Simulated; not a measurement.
**C2S: a trial structure relaxed**

The task: take a trial cell of C2S to zero force and stress.

Program: an electronic-structure code. Level of theory: DFT PBE, scalar-relativistic, plane waves, PAW. These are calculated values, not measurements.

### 1 The starting structure

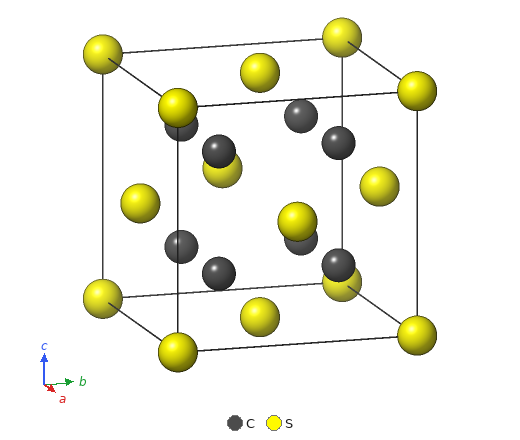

The starting structure, seen slightly off an axis (carbon dark grey, sulfur yellow). Atoms on the faces are drawn again on the opposite ones. The cell drawn here is the conventional one.

Structure file:

```xyz
3
Lattice="0.0000 3.0838 3.0838 3.0838 0.0000 3.0838 3.0838 3.0838 0.0000" Properties=species:S:1:pos:R:3 pbc="T T T"
C     1.5419    1.5419    1.5419
C     4.6257    4.6257    4.6257
S     0.0000    0.0000    0.0000
```

A structure generator made this guess: species swapped into a database cell of H2S (Fm-3m, No. 225), with C on the H sites. Lengths come from tabulated atomic sizes and are only a guess.

### 2 A first look at the guess

File input.yaml:

```yaml
crystal:
  lattice:
    - [0.0, 3.08377285, 3.08377285]
    - [3.08377285, 0.0, 3.08377285]
    - [3.08377285, 3.08377285, 0.0]
  atoms:
    - { symbol: C, position: [0.25, 0.25, 0.25] }
    - { symbol: C, position: [0.75, 0.75, 0.75] }
    - { symbol: S, position: [0.0, 0.0, 0.0] }
basis:
  ecutwfc: 420
kpoints:
  mp_grid: { grid: [6, 6, 6] }
hamiltonian:
  xc: pbe
scf:
  occupations: { method: gaussian, width: 0.1 }
  lower_state_search: "off"
output:
  forces: true
  stress: true
  eigenvalues: true
```

Launch:

```
$ dft run input.yaml --threads 1 --pin off --max-ram 2048MiB --backend cpu --events-out ev --progress --plain --runs-dir out
```

The log of the run, shortened:

```text
[...]
SCF converged after 6 iterations
Free energy (F): -1391.449819 eV
[...]
E sigma→0 (E₀):  -1391.439697 eV
Entropy (-TS):   -0.020245 eV (-6.748 meV/atom)
Fermi energy:    2.325490 eV
[...]
--- Forces (eV/Å), atoms counted from 1 ---
  atom   1  C      0.00000000     0.00000000    -0.00000000
  atom   2  C      0.00000000    -0.00000000     0.00000000
  atom   3  S     -0.00000000     0.00000000     0.00000000
[...]
--- Stress (GPa, compression-positive) ---
      -17.988678      -0.000000      -0.000000
       -0.000000     -17.988678      -0.000000
       -0.000000       0.000000     -17.988678
  P = ⅓ Tr σ = -17.9887 GPa (-179.887 kbar)
--- Band table (eV; the first three rows and the last of 16) ---
  k-point 0: bands = ["-11.3081", "-5.2318", "-5.0661", "0.0150", "0.0150", "0.0150", "1.2272", "1.2272", "1.2272", "4.2862", "4.2862"]
[...]
```

It took 0.72 s on 1 thread of Arm Neoverse V2, shared host; peak memory 0.27 GiB.

The probe gives pressure -18.0 GPa, largest force 0.00 eV/Å, gap on this mesh none (metal). A cheap, loose relaxation comes first.

(Part 1 of 3 ends here.)
